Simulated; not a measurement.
# Al3CoNi2: a closer look at a trial structure

This session takes a relaxed cell of Al3CoNi2 and sets out to see how the gap depends on the level of theory.

Computed with an electronic-structure code (DFT PBE, scalar-relativistic, plane waves, PAW, unless a step names another level, unless a step's input says otherwise).

1 further run of the same task is left out (set aside as unsound or not needed). Runs told in other sessions of the task aren't counted.

### Step 1. The structure to begin with

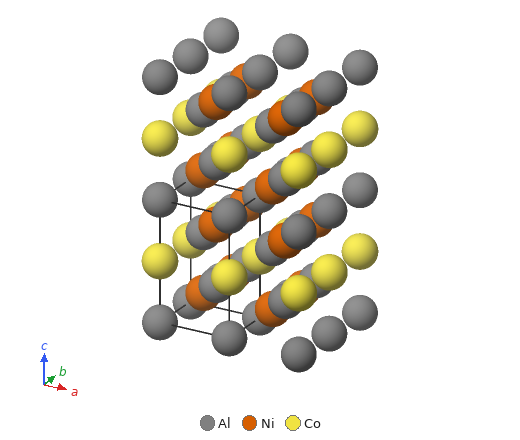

Start, viewed slightly off an axis; aluminium grey, nickel orange, cobalt yellow. 2×2×2 cells are drawn. Atoms on the faces are drawn again on the opposite ones.

As a file:

```cif
data_structure
_symmetry_space_group_name_H-M 'P-3m1'
_symmetry_Int_Tables_number 164
_cell_length_a 4.0770
_cell_length_b 4.0770
_cell_length_c 4.9918
_cell_angle_alpha 90.000
_cell_angle_beta 90.000
_cell_angle_gamma 120.000
_cell_volume 71.86
loop_
_atom_site_label
_atom_site_type_symbol
_atom_site_symmetry_multiplicity
_atom_site_Wyckoff_symbol
_atom_site_fract_x
_atom_site_fract_y
_atom_site_fract_z
_atom_site_occupancy
Al1 Al 1 a 0.00000 0.00000 0.00000 1
Al2 Al 2 d 0.33333 0.66667 0.66530 1
Ni1 Ni 2 d 0.33333 0.66667 0.17091 1
Co1 Co 1 b 0.00000 0.00000 0.50000 1
```

The cell was relaxed beforehand at this level, from a generated guess; it needn't be the stable form of this composition. At a tolerance of 0.05 Å it has space group P-3m1 (No. 164); it has 11.98 Å³/atom, an uncorrected energy of -0.61 eV/atom over the elements and, on its mesh, gap none (metal).

### Step 2. The same geometry with r2SCAN

input.yaml

```yaml
crystal:
  lattice:
    - [4.076958482, -2.89e-08, 0.0]
    - [-2.038479216, 3.53074963, 0.0]
    - [0.0, 0.0, 4.9918132]
  atoms:
    - { symbol: Al, position: [0.0, 0.0, 0.0] }
    - { symbol: Al, position: [0.3333333333, 0.6666666667, 0.665297] }
    - { symbol: Al, position: [0.6666666667, 0.3333333333, 0.334703] }
    - { symbol: Ni, position: [0.3333333333, 0.6666666667, 0.170913], spin: 2.0 }
    - { symbol: Ni, position: [0.6666666667, 0.3333333333, 0.829087], spin: 2.0 }
    - { symbol: Co, position: [0.0, 0.0, 0.5], spin: 3.0 }
basis:
  ecutwfc: 500
kpoints:
  mp_grid: { grid: [12, 12, 8] }
  band_path:
    path:
      - [[0.0, 0.0, 0.0], [0.5, 0.0, 0.0], [0.33333333, 0.33333333, 0.0], [0.0, 0.0, 0.0], [0.0, 0.0, 0.5], [0.5, 0.0, 0.5], [0.33333333, 0.33333333, 0.5], [0.0, 0.0, 0.5]]
      - [[0.5, 0.0, 0.5], [0.5, 0.0, 0.0]]
      - [[0.33333333, 0.33333333, 0.5], [0.33333333, 0.33333333, 0.0]]
    npoints: 14
hamiltonian:
  xc: r2scan
scf:
  occupations: { method: gaussian, width: 0.1 }
  n_extra_bands: 15
output:
  forces: true
  stress: true
  eigenvalues: true
  populations: true
  dos: { projected: true, de: 0.02, nscf_kmesh: { grid: [15, 15, 10] } }
  bader: true
  write_density: true
  write_potential: true
  elf: true
  volumetric_format: npy
magnetization:
  spin_polarized: true
```

Run with:

```console
dft run input.yaml --threads 4 --pin off --max-ram 8192MiB --backend cpu --events-out ev --progress --plain --runs-dir out
```

Standard output:

```text
Warning: RAYON_NUM_THREADS=4 ignored (pool sized by the plan → 4); use --threads N
scf.n_extra_bands = 15 over 31 filled bands (N_el = 62.0): the run solves 46 bands
Engine: dft, x86_64-unknown-linux-gnu
Pseudopotentials: kind: paw
Pseudopotential: Al, paw, valence charge 3, recommended cutoff 500 eV (meta_gga), Al.paw
Pseudopotential: Ni, paw, valence charge 18, recommended cutoff 500 eV (meta_gga), Ni.paw
Pseudopotential: Co, paw, valence charge 17, recommended cutoff 500 eV (meta_gga), Co.paw
Functional definition: r2SCAN
  parameter k0 = 0.174
  parameter k1 = 0.065
  parameter a1 = 4.9479
  exchange = r2scan_x(k0 = k0, k1 = k1, a1 = a1)
  correlation = r2scan_c
Crystal: 6 atoms, lattice volume = 71.856 Å³
Basis set: ecut = 500 eV, 1837 PW (Γ), exchange–correlation on 120×120×160 points (64 copies of the dense FFT grid, shifted against one another)
Bands: 46, of which v1, the nominal top of the filled ones, is band 31 counted from 1 (30 counted from 0)
Symmetry: 12 space group operations
Space group: P-3m1 (ITA 164), of the structure as read, at distance tolerance 4.2e-5 Å
Magnetic group: BNS 164.85 (UNI 1315), of the structure as read, at distance tolerance 4.2e-5 Å
k-points: 131 of 1152
Non-local potential: Al, projectors of the file, l = 0: 2, l = 1: 2, l = 2: 1
Non-local potential: Ni, projectors of the file, l = 0: 3, l = 1: 2, l = 2: 3, l = 3: 1
Non-local potential: Co, projectors of the file, l = 0: 3, l = 1: 2, l = 2: 3, l = 3: 1
PAW form: soft (Blöchl's): semilocal exchange-correlation on the pseudo side does not see the compensation charge
PAW frozen core: Al, regenerated for the run's functional (the file was generated under x = pbe(κ = 0.804, μ = 0.2195149727645171), c = pbe(β = 0.06672455060314922))
PAW frozen core: Ni, regenerated for the run's functional (the file was generated under x = pbe(κ = 0.804, μ = 0.2195149727645171), c = pbe(β = 0.06672455060314922))
PAW frozen core: Co, regenerated for the run's functional (the file was generated under x = pbe(κ = 0.804, μ = 0.2195149727645171), c = pbe(β = 0.06672455060314922))
PAW one-centre angular grid: Al, 302 points (default); XC on 160 Gauss nodes
PAW one-centre angular grid: Ni, 590 points (default); XC on 160 Gauss nodes
PAW one-centre angular grid: Co, 590 points (default); XC on 160 Gauss nodes
Initial density: superposition of atomic densities (chi_scale 0.1, normalization cell)
Starting moments: Σ|m| = 7 μB on 3 of 6 sites
Initial wavefunctions: pseudopotential atomic-orbital guess
Functional: x = r2scan, c = r2scan; τ floored in thin density (d = 2e-4 eV/Å³)
SCF iter   1: F=—  HF=-18439.939900 eV  |F-HF|=—  |Δ(HF+E_count)|=         —  Δρ=9.13e-2 (↑9.13e-2 ↓4.85e-2)  dr2=2.12e0  dr2_τ=6.36e-2  dr2_m=2.75e0  M=3.561 μB ∫|m|=5.145 μB  β_m=0.61  ethr=3.10e-3  ⟨swp⟩=8.2  Hψ=55963  notcnv=0  defer=180
Mixer restart at iter 1: flushing history
preconditioner: auto → Kerker (q_TF=auto, 2.662 Å⁻¹)  [metal: Δε(μ)=0.009 eV  Ē_g=10.462 eV  σ=0.100 eV  W_gap=0.05  n_scr=22 (ndim 8)  ℏωp=27.0 eV  f_vac=0.000  D(μ)=4.98/eV (n_scr^D=52)]
spin=Collinear: Kerker preconditioning applied to the charge; magnetization (m = ρ↑ − ρ↓) channel mixes plain (no charge-response kernel on spin).
SCF iter   2: F=—  HF=-18440.730086 eV  |F-HF|=—  |Δ(HF+E_count)|=   7.90e-1  Δρ=5.91e-2 (↑3.37e-2 ↓5.91e-2)  dr2=8.82e-1  dr2_τ=1.84e-2  dr2_m=1.25e0  M=2.952 μB ∫|m|=4.624 μB  β_m=0.73  ethr=3.10e-3  ⟨swp⟩=2.6  Hψ=21980  notcnv=0  defer=2042  κ⁻¹=1.0e0(r=1)
SCF iter   3: F=—  HF=-18442.580057 eV  |F-HF|=—  |Δ(HF+E_count)|=    1.85e0  Δρ=3.96e-2 (↑1.63e-2 ↓3.96e-2)  dr2=8.40e-1  dr2_τ=6.77e-3  dr2_m=3.88e-1  M=2.657 μB ∫|m|=4.333 μB  β_m=1.00  ethr=1.42e-3  ⟨swp⟩=2.6  Hψ=18170  notcnv=0  defer=2042  κ⁻¹=8.2e-2(r=2)
SCF iter   4: F=—  HF=-18445.095133 eV  |F-HF|=—  |Δ(HF+E_count)|=    2.52e0  Δρ=2.34e-2 (↑9.48e-3 ↓2.34e-2)  dr2=6.90e-1  dr2_τ=1.19e-3  dr2_m=7.53e-2  M=2.316 μB ∫|m|=3.753 μB  β_m=1.00  ethr=1.35e-3  ⟨swp⟩=2.9  Hψ=19132  notcnv=0  defer=2138  κ⁻¹=1.2e-2(r=3)
SCF iter   5: F=—  HF=-18446.807504 eV  |F-HF|=—  |Δ(HF+E_count)|=    1.71e0  Δρ=1.28e-2 (↑6.67e-3 ↓1.28e-2)  dr2=2.89e-1  dr2_τ=1.53e-3  dr2_m=2.40e-2  M=2.080 μB ∫|m|=2.888 μB  β_m=1.00  ethr=1.11e-3  ⟨swp⟩=3.3  Hψ=20972  notcnv=0  defer=2127  κ⁻¹=1.9e-3(r=4)
SCF iter   6: F=—  HF=-18446.873090 eV  |F-HF|=—  |Δ(HF+E_count)|=         —  Δρ=8.53e-3 (↑8.53e-3 ↓5.82e-3)  dr2=3.63e-2  dr2_τ=7.26e-4  dr2_m=6.07e-3  M=1.787 μB ∫|m|=2.145 μB  β_m=1.00  ethr=4.66e-4  ⟨swp⟩=2.2  Hψ=22193  notcnv=0  defer=2123
Mixer restart at iter 6: flushing history
SCF iter   7: F=—  HF=-18446.945356 eV  |F-HF|=—  |Δ(HF+E_count)|=   7.23e-2  Δρ=5.69e-3 (↑5.33e-3 ↓5.69e-3)  dr2=2.75e-2  dr2_τ=5.67e-4  dr2_m=5.44e-4  M=1.751 μB ∫|m|=2.140 μB  β_m=1.00  ethr=5.85e-5  ⟨swp⟩=2.4  Hψ=19689  notcnv=0  defer=2130  κ⁻¹=1.0e0(r=1)
SCF iter   8: F=—  HF=-18447.006234 eV  |F-HF|=—  |Δ(HF+E_count)|=   6.09e-2  Δρ=4.41e-3 (↑4.37e-3 ↓4.41e-3)  dr2=2.01e-2  dr2_τ=4.19e-4  dr2_m=2.73e-4  M=1.735 μB ∫|m|=2.134 μB  β_m=1.00  ethr=4.43e-5  ⟨swp⟩=2.2  Hψ=16835  notcnv=0  defer=2135  κ⁻¹=1.6e-1(r=2)
[... 2 lines left out ...]
SCF iter  11: F=—  HF=-18447.074475 eV  |F-HF|=—  |Δ(HF+E_count)|=   5.73e-4  Δρ=4.59e-4 (↑4.59e-4 ↓4.11e-4)  dr2=2.08e-4  dr2_τ=5.04e-6  dr2_m=2.32e-5  M=1.700 μB ∫|m|=2.097 μB  β_m=1.00  ethr=1.08e-6  ⟨swp⟩=2.4  Hψ=17124  notcnv=0  defer=2133  κ⁻¹=3.3e-3(r=5)
SCF iter  12: F=—  HF=-18447.074908 eV  |F-HF|=—  |Δ(HF+E_count)|=   4.33e-4  Δρ=3.99e-4 (↑2.51e-4 ↓3.99e-4)  dr2=1.12e-4  dr2_τ=2.42e-6  dr2_m=1.27e-5  M=1.690 μB ∫|m|=2.091 μB  β_m=1.00  ethr=3.36e-7  ⟨swp⟩=2.0  Hψ=18578  notcnv=0  defer=2133  κ⁻¹=1.1e-3(r=6)
SCF iter  13: F=—  HF=-18447.075107 eV  |F-HF|=—  |Δ(HF+E_count)|=   1.99e-4  Δρ=2.05e-4 (↑1.42e-4 ↓2.05e-4)  dr2=3.07e-5  dr2_τ=2.23e-7  dr2_m=9.90e-6  M=1.685 μB ∫|m|=2.084 μB  β_m=1.00  ethr=1.81e-7  ⟨swp⟩=2.0  Hψ=19661  notcnv=0  defer=2133  κ⁻¹=3.4e-4(r=7)
SCF iter  14: F=—  HF=-18447.075162 eV  |F-HF|=—  |Δ(HF+E_count)|=   5.51e-5  Δρ=1.00e-4 (↑6.24e-5 ↓1.00e-4)  dr2=1.55e-5  dr2_τ=4.38e-8  dr2_m=1.37e-6  M=1.682 μB ∫|m|=2.079 μB  β_m=1.00  ethr=4.96e-8  ⟨swp⟩=2.0  Hψ=19997  notcnv=0  defer=2133  κ⁻¹=3.3e-5(r=8)
SCF iter  15: F=—  HF=-18447.075180 eV  |F-HF|=—  |Δ(HF+E_count)|=   1.78e-5  Δρ=4.04e-5 (↑4.04e-5 ↓3.48e-5)  dr2=3.48e-6  dr2_τ=1.53e-8  dr2_m=6.35e-8  M=1.681 μB ∫|m|=2.077 μB  β_m=1.00  ethr=2.49e-8  ⟨swp⟩=2.0  Hψ=17879  notcnv=0  defer=2133  κ⁻¹=2.2e-5(r=8)
SCF iter  16: F=—  HF=-18447.075189 eV  |F-HF|=—  |Δ(HF+E_count)|=   8.41e-6  Δρ=6.02e-5 (↑2.08e-5 ↓6.02e-5)  dr2=2.53e-6  dr2_τ=5.14e-9  dr2_m=2.92e-7  M=1.680 μB ∫|m|=2.075 μB  β_m=1.00  ethr=5.62e-9  ⟨swp⟩=2.0  Hψ=20188  notcnv=0  defer=2133  κ⁻¹=1.3e-5(r=8)
SCF iter  17: F=—  HF=-18447.075190 eV  |F-HF|=—  |Δ(HF+E_count)|=   1.22e-6  Δρ=4.51e-5 (↑1.60e-5 ↓4.51e-5)  dr2=1.61e-6  dr2_τ=4.80e-9  dr2_m=1.70e-7  M=1.680 μB ∫|m|=2.074 μB  β_m=1.00  ethr=4.08e-9  ⟨swp⟩=1.8  Hψ=14431  notcnv=0  defer=2133  κ⁻¹=1.2e-6(r=8)
SCF iter  18: F=—  HF=-18447.075190 eV  |F-HF|=—  |Δ(HF+E_count)|=   1.74e-7  Δρ=7.56e-6 (↑7.56e-6 ↓5.62e-6)  dr2=8.72e-8  dr2_τ=7.32e-10  dr2_m=2.21e-9  M=1.679 μB ∫|m|=2.074 μB  β_m=1.00  ethr=2.60e-9  ⟨swp⟩=2.0  Hψ=18528  notcnv=0  defer=2133  κ⁻¹=1.3e-5(r=8)
SCF iter  19: F=—  HF=-18447.075190 eV  |F-HF|=—  |Δ(HF+E_count)|=   3.02e-7  Δρ=8.76e-6 (↑3.89e-6 ↓8.76e-6)  dr2=6.82e-8  dr2_τ=3.96e-10  dr2_m=5.21e-9  M=1.679 μB ∫|m|=2.073 μB  β_m=1.00  ethr=1.41e-10  ⟨swp⟩=2.0  Hψ=20181  notcnv=0  defer=2133  κ⁻¹=7.9e-6(r=8)
SCF iter  20: F=-18447.075190 eV  HF=-18447.075190 eV  |F-HF|=3.19e-8  |Δ(HF+E_count)|=   9.27e-8  Δρ=5.98e-6 (↑4.13e-6 ↓5.98e-6)  dr2=5.41e-8  dr2_τ=2.42e-10  dr2_m=7.89e-10  M=1.679 μB ∫|m|=2.073 μB  ethr=1.10e-10  ⟨swp⟩=12.2  Hψ=90500  notcnv=0
SCF 1 converged in 20 iterations: F = -18447.075190 eV  dr2 = 5.41e-8
this state was not tested for a lower state beside it, because the mixer in use, unlike msr1, does not test its closes by its own steps (another_mixer; see scf.mixing.algorithm and scf.lower_state_search)
NSCF: frozen V_eff on 129 k-points
NSCF: frozen V_eff on 238 k-points
SCF converged after 20 iterations
Magnetization: 1.6789 μB (31.8394 up, 30.1606 down)
Absolute magnetization: 2.0740 μB (∫|ρ↑−ρ↓|, with the PAW one-centre terms)
Spin contamination: 0.1156 ħ² per cell (⟨S²⟩ above its minimum at these occupations)
Per-site moments (μB) at R_I (Å): [(-0.00584271512168454, 1.0295614725), (-0.007476558719344757, 1.01799743804088), (-0.007476558719344522, 1.0179974380408803), (0.3196483183226865, 1.01799743804088), (0.3196483183226863, 1.0179974380408803), (1.1928274330436652, 1.0288855250182505)]
Free energy (F): -18447.075190 eV
Harris-Foulkes:  -18447.075190 eV  (|F-HF|=3.19e-8)
Internal energy: -18447.063658 eV  (E = F + TS)
E sigma→0 (E₀):  -18447.069424 eV
Entropy (-TS):   -0.011532 eV (-1.922 meV/atom)
Fermi energy:    13.979431 eV
--- Per-component energies (eV) ---
  E_band       = -1048.387905
  E_kinetic    = 1102.511693
  E_local      = -12626.716856  (includes V_loc(G=0)·N_el)
  E_nonlocal   = 1771.662680
  E_hartree    = 5443.391159
  E_xc         = -429.804503
  E_vxc        = -565.124571  (∫ρ·V_xc dr)
  E_paw        = -6240.296475  (= ΣΔE_a)
  E_vpaw       = -1654.554703  (= ΣTr[D̂ρ^β])
  E_aug_tail   = 0.000502  (compensation charges beyond the density's cutoff)
  E_vtau       = 37.082676  (kinetic-family band-sum trace: ∫τ·v_τ [+ j·A + Jᵃ·Aᵃ] dr)
  E_ewald      = -7466.736190
  E_core_change = -1.075668  (= ΣΔE_core)
  E_smearing   = -0.011532  (= −TS)
  E_closure    = -0.000000  (closes the sum)
  Σ components = -18447.075190   (vs F -18447.075190, Δ=0.00e0)
--- Forces (eV/Å), atoms counted from 1 ---
  atom   1  Al     0.00000000    -0.00000000     0.00000000
  atom   2  Al    -0.00000000     0.00000000     0.10835229
  atom   3  Al     0.00000000     0.00000000    -0.10835229
  atom   4  Ni     0.00000000     0.00000000    -0.14552098
  atom   5  Ni    -0.00000000    -0.00000000     0.14552098
  atom   6  Co     0.00000000     0.00000000     0.00000000
  max |Σ_I F_I| component: 2.78e-17 eV/Å
--- Stress (GPa, compression-positive) ---
       -3.015826      -0.000000       0.000000
       -0.000000      -3.015826      -0.000000
        0.000000      -0.000000      -3.015900
  P = ⅓ Tr σ = -3.0159 GPa (-30.159 kbar)
--- Band table (eV; the first three rows and the last of 262) ---
  k-point 0 ↑: bands = ["-93.5442", "-93.5423", "-85.4579", "-52.4735", "-52.4712", "-52.4712", "-52.4643", "-52.4626", "-52.4626", "-47.3251", "-47.3251", "-47.2764", "2.2032", "7.6707", "7.7244", "9.9046", "9.9046", "10.0109", "10.0109", "10.0374", "10.0374", "11.4458", "11.4458", "11.5466", "11.5466", "11.7323", "11.7487", "12.0902", "12.0902", "12.1363", "15.7721", "15.7721", "15.8562", "15.8562", "18.1362", "18.3596", "19.7436", "19.7495", "19.7495", "21.5166", "21.5166", "21.7175", "21.7175", "22.1832", "22.1832", "23.1018"]
[... 3 lines left out ...]
--- Löwdin populations: 6 sites ---
  site symbol       q [e]    m [muB]
     0     Al      3.3247     0.0018
     1     Al      3.3107     0.0069
     2     Al      3.3107     0.0069
     3     Ni     17.4872     0.2865
     4     Ni     17.4872     0.2865
     5     Co     16.5021     1.1773
  spilling = 0.009312 (of n_electrons = 62.000000)
--- Bader charges: 6 sites ---
  site symbol  charge [e]  shift [e]    m [muB]
     0     Al      1.8168     0.0013    -0.0057
     1     Al      1.8589     0.0013    -0.0070
     2     Al      1.8589     0.0013    -0.0070
     3     Ni     -1.8651     0.0013     0.2601
     4     Ni     -1.8651     0.0013     0.2601
     5     Co     -1.8044     0.0013     1.1784
  estimated error of the sums over rays = 9.3e-4 e
```

It took 51 s on 4 threads of AMD EPYC 9R45 (Zen 5), shared host; peak memory 1.2 GiB.

By site:

| atom | moment in the atom's sphere (μB) | Löwdin electrons | Bader charge (e) | Bader volume (Å³) |
| --- | --- | --- | --- | --- |
| Al1 | -0.01 | 3.32 | +1.82 | 6.1 |
| Al2 | -0.01 | 3.31 | +1.86 | 5.9 |
| Al3 | -0.01 | 3.31 | +1.86 | 5.9 |
| Ni4 | 0.32 | 17.49 | -1.87 | 18.0 |
| Ni5 | 0.32 | 17.49 | -1.87 | 18.0 |
| Co6 | 1.19 | 16.50 | -1.80 | 18.0 |

The Löwdin counts miss 0.58 of the 62 electrons, which the atomic orbitals do not span, so they are no charges.

From bands.tsv, the levels nearest the Fermi level at the path's corners, in eV from the Fermi level:

| point | band 29 dn | band 30 dn | band 31 up | band 32 up | band 31 dn | band 33 up | band 32 dn | band 33 dn |
| --- | --- | --- | --- | --- | --- | --- | --- | --- |
| Γ | -0.71 | -0.71 | 1.79 | 1.79 | 2.00 | 1.88 | 2.00 | 2.54 |
| M | -1.67 | -1.41 | -1.76 | -0.08 | 0.13 | 0.06 | 0.41 | 1.20 |
| K | -1.67 | -1.63 | -0.55 | -0.49 | 0.00 | -0.49 | 0.89 | 0.89 |
| Γ | -0.71 | -0.71 | 1.79 | 1.79 | 2.00 | 1.88 | 2.00 | 2.54 |
| A | 0.01 | 1.87 | 1.99 | 2.00 | 1.87 | 2.94 | 1.88 | 3.22 |
| L | -1.29 | -1.18 | -1.30 | 0.14 | 0.39 | 0.25 | 0.53 | 1.54 |
| H | -1.47 | -1.47 | -1.28 | -1.28 | -0.44 | -1.24 | 0.75 | 0.75 |
| A | 0.01 | 1.87 | 1.99 | 2.00 | 1.87 | 2.94 | 1.88 | 3.22 |
| L | -1.29 | -1.18 | -1.30 | 0.14 | 0.39 | 0.25 | 0.53 | 1.54 |
| M | -1.67 | -1.41 | -1.76 | -0.08 | 0.13 | 0.06 | 0.41 | 1.20 |
| H | -1.47 | -1.47 | -1.28 | -1.28 | -0.44 | -1.24 | 0.75 | 0.75 |
| K | -1.67 | -1.63 | -0.55 | -0.49 | 0.00 | -0.49 | 0.89 | 0.89 |

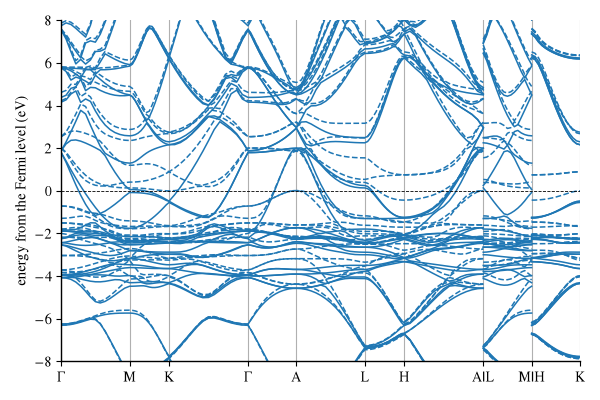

Bands along the path. Spin down is dashed. Deeper bands lie below the window drawn.

States per cell in windows of 1 eV, from dos.tsv and pdos.tsv (zero at the Fermi level):

```csv
from,to,total,Al 3s,Al 3p,Ni 3d,Co 3d
-8,-7,1.23,0.43,0.53,0.07,0.04
-7,-6,1.61,0.50,0.64,0.22,0.11
-6,-5,1.95,0.41,0.70,0.47,0.23
-5,-4,3.83,0.25,1.23,1.42,0.68
-4,-3,6.36,0.08,1.38,3.42,1.34
-3,-2,12.02,0.03,0.63,8.61,2.43
-2,-1,6.56,0.04,0.56,3.00,2.71
-1,0,2.03,0.07,0.56,0.74,0.48
0,1,2.39,0.09,0.61,0.71,0.76
1,2,1.28,0.08,0.41,0.21,0.29
2,3,2.00,0.33,0.44,0.24,0.23
3,4,2.38,0.60,0.71,0.25,0.24
4,5,2.22,0.57,0.78,0.16,0.13
5,6,2.44,0.43,1.07,0.13,0.09
```

A further 26 or so states lie below the table's range.

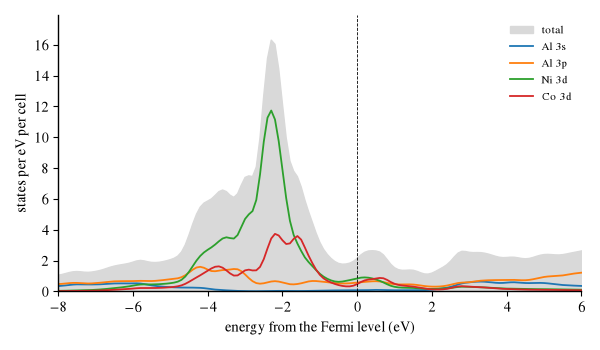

Total and projected density of states, smoothed over about 0.40 eV.

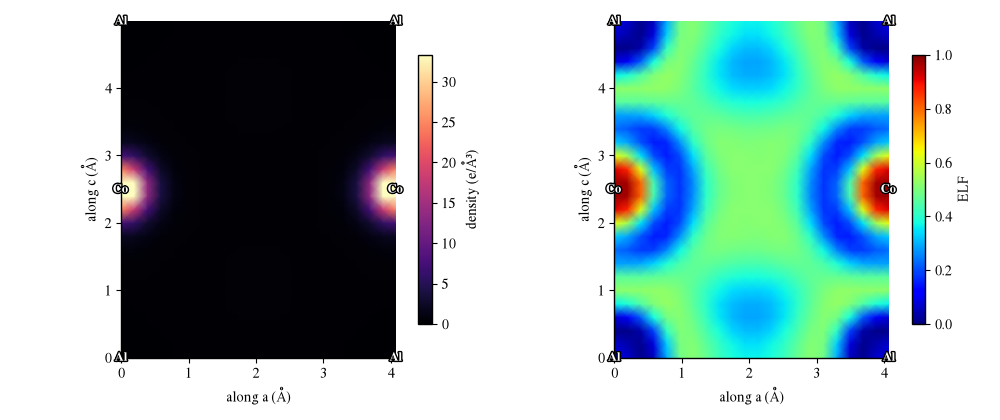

Density (left) and ELF (right) in a lattice plane of the grid's cell (edges 4.08 and 4.99 Å, at 0.000 of the third edge), which holds Al and Co. Only atoms in the plane are labelled; the density scale stops at 33.32 e/Å³. Both are smooth fields of the valence electrons: close to the nuclei they are not physical.

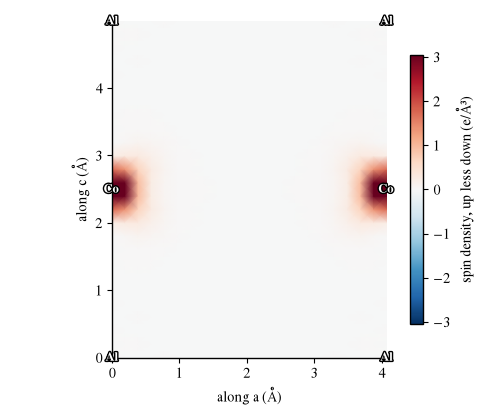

Spin density in a lattice plane of the grid's cell (edges 4.08 and 4.99 Å, at 0.000 of the third edge), which holds Al and Co.

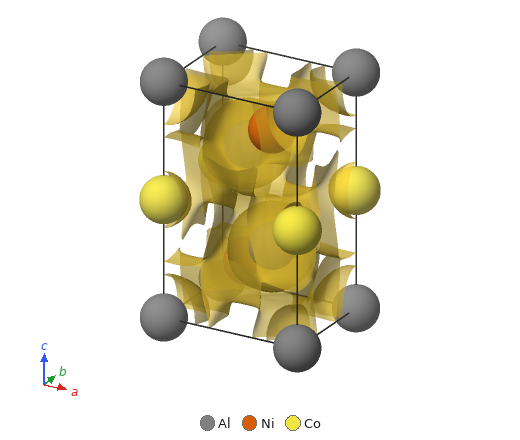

Surface of ELF = 0.47, drawn in one cell.

Maxima of ELF outside the ion cores: 0.53 in the shell around Al, 1.0 Å from Al; 0.53 beside Al, off the lines to its neighbours, 1.1 Å from Al.

[end of part 1 of 4]
